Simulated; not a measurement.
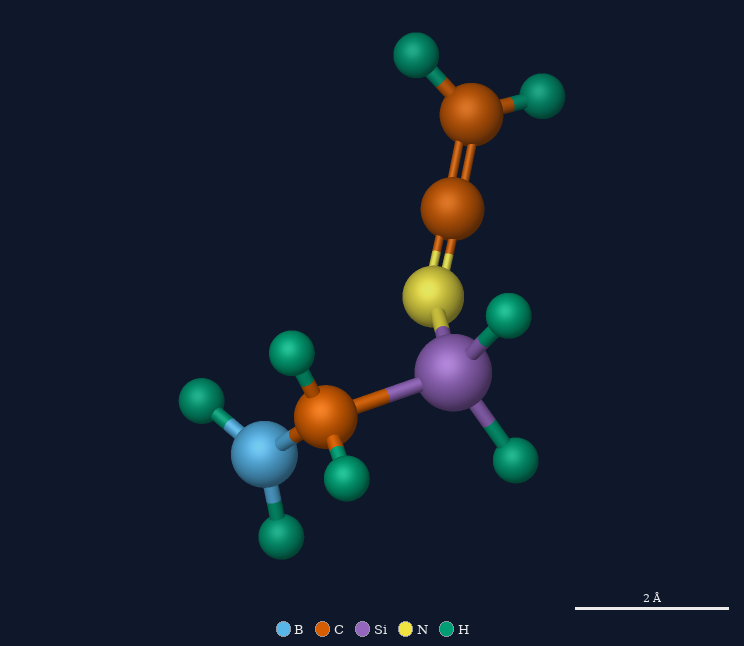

Multiple sticks mark multiple bonds (one Kekulé form).

Computed geometry: PBE0-D4/def2-TZVP optimisation. No frequency run is at hand to confirm it as a minimum.

### Count the atoms of each element.

C₃H₈BNSi, 14 atoms: 3 carbon, 8 hydrogen, 1 boron, 1 nitrogen and 1 silicon.

### Does it have rings?

It has no ring.

Timing: the PBE0-D4/def2-TZVP relaxation behind this (14 atoms in its input) took 1.7 min of wall time on 4 threads of Arm Neoverse V1. The host was shared with other jobs. The program was a development build.
